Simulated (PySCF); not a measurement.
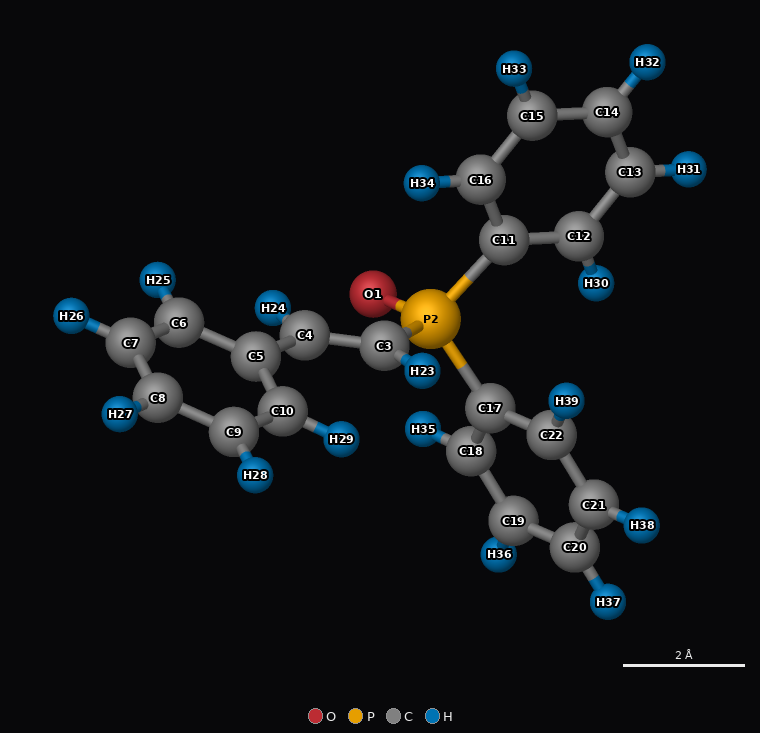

**Figure 1.** The structure as given in the input (ball-and-stick view, seen at a tilt; atoms are numbered from 1 in the order of the input). Bond lengths as drawn: C–C 1.33 to 1.45 Å, C–H 1.08 Å, C–P 1.81 to 1.83 Å and O–P 1.47 Å.

NMR shielding calculation of C₂₀H₁₇OP

- system: C₂₀H₁₇OP ((E)-diphenyl(styryl)phosphine oxide)
- method: GIAO KT3/pcSseg-1 NMR shielding, non-relativistic, gas phase (PySCF 2.14.0)

The geometry comes from this level: GFN2-xTB. Figures and captions count atoms from 1; the log counts them from 0 in places.

Input:
```
{"job": {"kind": "nmr", "xc": "KT3", "basis": "pcSseg-1", "pop": false}, "charge": 0, "multiplicity": 1}
O     -0.830751     0.892610     2.293533
P     -0.913633     0.396835     0.913698
C      0.685191    -0.005654     0.172734
C      1.793182     0.262521     0.864860
C      3.160401    -0.040046     0.473937
C      4.218180     0.612477     1.110400
C      5.528159     0.327263     0.776922
C      5.806602    -0.624551    -0.190569
C      4.766737    -1.281995    -0.828873
C      3.456125    -0.990227    -0.505187
C     -1.680974     1.599544    -0.226477
C     -3.040422     1.578396    -0.496416
C     -3.598158     2.565387    -1.289835
C     -2.801354     3.574427    -1.805496
C     -1.444307     3.601889    -1.526459
C     -0.885235     2.615740    -0.734561
C     -1.862198    -1.142620     0.710913
C     -2.286425    -1.812681     1.847820
C     -2.971502    -3.009234     1.728162
C     -3.227151    -3.534589     0.472338
C     -2.799407    -2.866118    -0.664951
C     -2.115421    -1.670949    -0.548548
H      0.691388    -0.477447    -0.798607
H      1.668854     0.763745     1.818792
H      4.002466     1.352200     1.867713
H      6.336203     0.842739     1.275549
H      6.830598    -0.857694    -0.441525
H      4.980732    -2.030554    -1.578163
H      2.652645    -1.521088    -0.993477
H     -3.655132     0.790744    -0.082767
H     -4.656719     2.547968    -1.503946
H     -3.240641     4.344453    -2.422051
H     -0.823707     4.391452    -1.924379
H      0.170345     2.624066    -0.496961
H     -2.073460    -1.378496     2.813969
H     -3.302379    -3.534249     2.612027
H     -3.759372    -4.469437     0.376327
H     -2.998311    -3.279530    -1.643040
H     -1.786300    -1.136845    -1.429543
```

The first line tells a small driver script what to run in PySCF; the rest is the geometry in Å.

Command:
```bash
OMP_NUM_THREADS=1 python <driver script> task.json out
```

The program's output:
```
start: PBE on a coarse grid of 33112 points
cycle   1  E = -1187.0520699048  dE =  3.608e+00  |g| = 1.271e+00  |ddm| = 6.783e+00
cycle   2  E = -1184.6615917542  dE =  2.390e+00  |g| = 3.250e+00  |ddm| = 7.058e+00
cycle   3  E = -1187.2191074343  dE = -2.558e+00  |g| = 8.829e-01  |ddm| = 6.645e+00
cycle   4  E = -1187.4106972567  dE = -1.916e-01  |g| = 1.767e-01  |ddm| = 1.320e+00
cycle   5  E = -1187.4031022857  dE =  7.595e-03  |g| = 2.318e-01  |ddm| = 4.400e-01
cycle   6  E = -1187.4180386111  dE = -1.494e-02  |g| = 4.772e-02  |ddm| = 2.830e-01
cycle   7  E = -1187.4185131218  dE = -4.745e-04  |g| = 2.182e-02  |ddm| = 7.486e-02
cycle   8  E = -1187.4186311661  dE = -1.180e-04  |g| = 8.869e-03  |ddm| = 3.142e-02
final grid: 304418 points
cycle   9  E = -1205.2273655237  dE = -5.227e-02  |g| = 1.835e-01  |ddm| = 1.237e+00
cycle  10  E = -1205.2038657965  dE =  2.350e-02  |g| = 3.748e-01  |ddm| = 7.328e-01
cycle  11  E = -1205.2302695000  dE = -2.640e-02  |g| = 8.753e-02  |ddm| = 6.299e-01
cycle  12  E = -1205.2313478595  dE = -1.078e-03  |g| = 3.853e-02  |ddm| = 1.315e-01
cycle  13  E = -1205.2318002559  dE = -4.524e-04  |g| = 5.571e-03  |ddm| = 5.295e-02
cycle  14  E = -1205.2318074479  dE = -7.192e-06  |g| = 2.133e-03  |ddm| = 7.932e-03
cycle  15  E = -1205.2318094938  dE = -2.046e-06  |g| = 1.174e-03  |ddm| = 3.182e-03
cycle  16  E = -1205.2318112652  dE = -1.771e-06  |g| = 2.750e-04  |ddm| = 1.663e-03
cycle  17  E = -1205.2318091337  dE =  2.132e-06  |g| = 1.017e-04  |ddm| = 3.873e-04
cycle  18  E = -1205.2318095673  dE = -4.336e-07  |g| = 3.395e-05  |ddm| = 1.563e-04
converged SCF energy = -1205.2318095673

GIAO shielding tensors (ppm)
atom      isotropic    diamagn.    paramagn.     s11        s22        s33       span
  0 O      233.799     398.189    -164.390    105.128    282.650    313.619    208.491
  1 P      339.542     972.899    -633.357    258.131    276.751    483.746    225.615
  2 C       65.477     272.324    -206.847    -17.669     67.187    146.914    164.583
  3 C       43.970     260.503    -216.533    -59.230     43.350    147.789    207.019
  4 C       55.159     256.896    -201.737    -27.686     21.134    172.029    199.715
  5 C       60.319     246.730    -186.411    -31.040     50.889    161.109    192.149
  6 C       62.021     251.217    -189.196    -38.242     52.712    171.594    209.836
  7 C       61.503     250.579    -189.076    -37.552     50.074    171.988    209.540
  8 C       62.409     251.086    -188.676    -38.353     53.655    171.926    210.279
  9 C       65.421     252.937    -187.515    -30.047     53.748    172.564    202.612
 10 C       52.800     272.271    -219.471    -24.499     13.670    169.228    193.727
 11 C       61.042     247.910    -186.868    -35.965     43.448    175.642    211.606
 12 C       62.984     250.923    -187.939    -36.506     52.563    172.896    209.402
 13 C       60.975     251.089    -190.114    -38.409     48.317    173.017    211.426
 14 C       63.064     252.272    -189.208    -36.565     52.748    173.009    209.574
 15 C       59.015     252.346    -193.331    -41.459     43.259    175.245    216.705
 16 C       57.217     272.703    -215.486    -24.417     32.299    163.768    188.185
 17 C       58.348     245.989    -187.642    -47.740     39.927    182.855    230.595
 18 C       62.168     252.836    -190.667    -37.645     50.517    173.633    211.278
 19 C       60.454     251.900    -191.446    -39.043     47.535    172.869    211.912
 20 C       64.004     253.102    -189.098    -35.163     53.506    173.668    208.831
 21 C       60.833     254.688    -193.856    -38.283     46.907    173.875    212.158
 22 H       25.312      42.237     -16.926     21.936     23.545     30.455      8.518
 23 H       24.029      39.368     -15.339     20.339     20.808     30.942     10.603
 24 H       24.389      33.862      -9.473     20.756     23.470     28.942      8.186
 25 H       24.350      26.853      -2.503     21.048     25.003     27.001      5.953
 26 H       24.487      25.841      -1.355     21.290     25.469     26.701      5.411
 27 H       24.457      30.654      -6.197     20.846     24.737     27.788      6.943
 28 H       24.183      37.667     -13.485     19.235     23.269     30.045     10.810
 29 H       24.593      33.742      -9.150     19.836     22.518     31.423     11.587
 30 H       24.486      28.231      -3.745     20.854     24.733     27.870      7.017
 31 H       24.392      27.229      -2.837     21.018     25.648     26.510      5.492
 32 H       24.368      31.126      -6.758     20.773     24.700     27.632      6.859
 33 H       23.933      37.097     -13.165     19.458     22.540     29.800     10.342
 34 H       23.472      35.156     -11.683     19.113     21.828     29.476     10.363
 35 H       24.158      28.908      -4.750     20.703     24.835     26.936      6.234
 36 H       24.280      27.849      -3.569     21.023     25.421     26.397      5.374
 37 H       24.404      31.876      -7.472     21.013     24.568     27.631      6.618
 38 H       24.483      38.307     -13.823     21.129     21.786     30.535      9.406
```

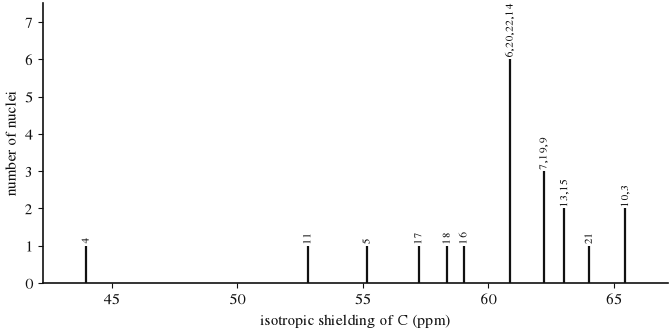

**Figure 2.** Isotropic shieldings of the carbon nuclei in this fixed geometry, labelled by atom number; shielding grows to the right, so chemical shift grows to the left. The least shielded is C4 (44.0 ppm), the most shielded C3 (65.5 ppm).

Summary:

| quantity | value |
| --- | --- |
| outcome | converged |
| total energy | −1205.231810 hartree |
| HOMO | −5.87 eV |
| LUMO | −2.30 eV |
| dipole moment | 3.68 D |
| isotropic shielding, O | 233.8 ppm |
| isotropic shielding, P | 339.5 ppm |
| isotropic shielding, C | 44.0 to 65.5 ppm |
| isotropic shielding, H | 23.5 to 25.3 ppm |
| hardware | 1 CPU thread, shared host |
| wall time | 52 s |
| peak memory | 0.64 GiB |

Hardware: one thread of Arm Neoverse V1. The machine was shared with other jobs.
